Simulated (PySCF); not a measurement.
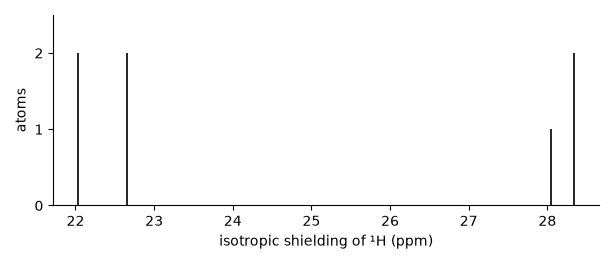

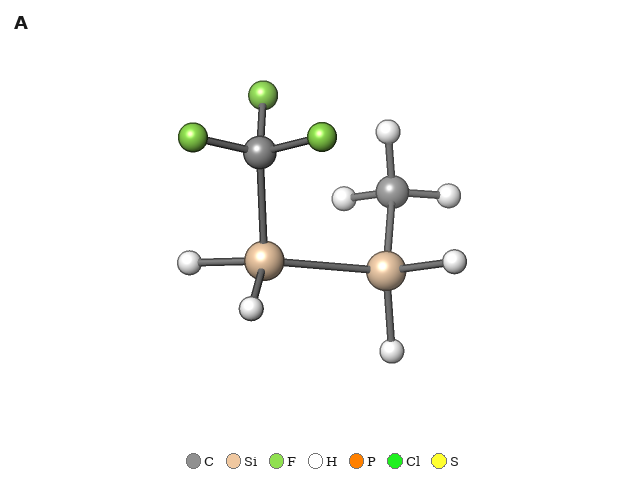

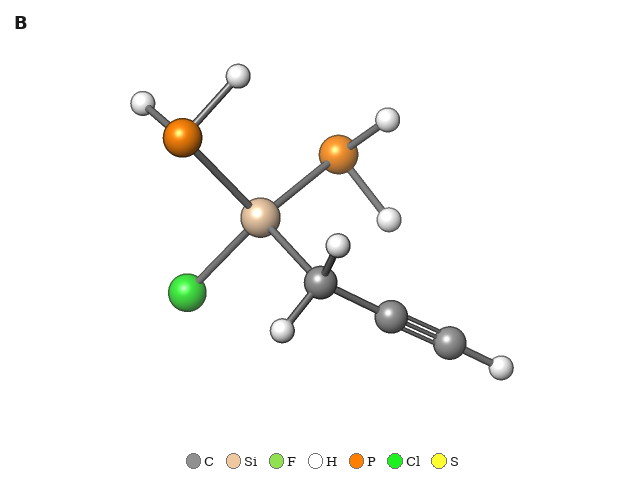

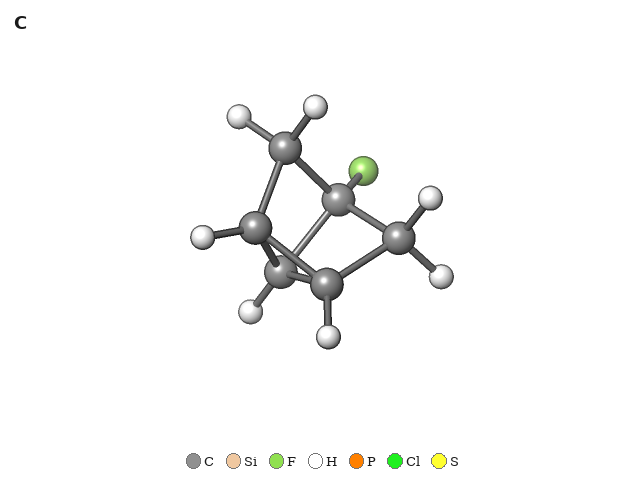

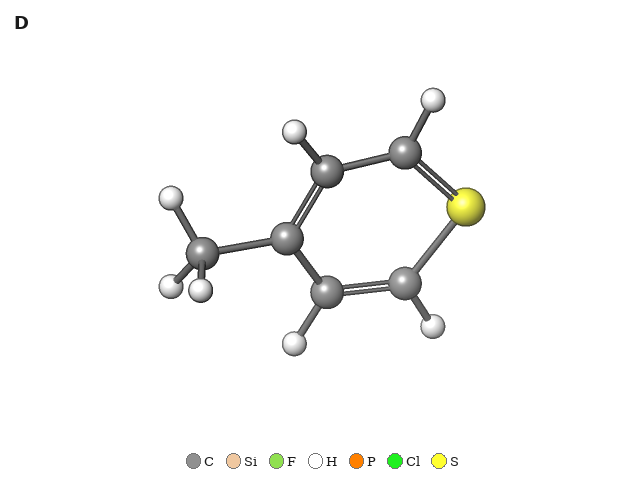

The sticks are computed shieldings of one of the molecules, for one fixed geometry (GFN2-xTB) with near-equal lines merged to their mean. Low shielding means a high chemical shift. Method: GIAO PBE0/pcSseg-1 NMR shielding, non-relativistic, gas phase (PySCF 2.14.0).

Question: Which molecule gives this pattern?

Answer: D, `Cc1cc[s+]cc1`. Its 7 H atoms give lines at 22.03 (2 atoms), 22.65 (2 atoms), 28.05, 28.34 (2 atoms) ppm.

The geometry is semi-empirical. Around P, Si such bond lengths and angles can be off by a tenth of an ångström or more and by several degrees, and values that hang on the shape move with them.

Cost: 4 timed runs behind this (PBE0/pcSseg-1 NMR shielding; inputs of 14 atoms) took 13 to 47 s of wall time each, on one thread of various Arm Neoverse processors. The hosts were shared, so the times are rough.
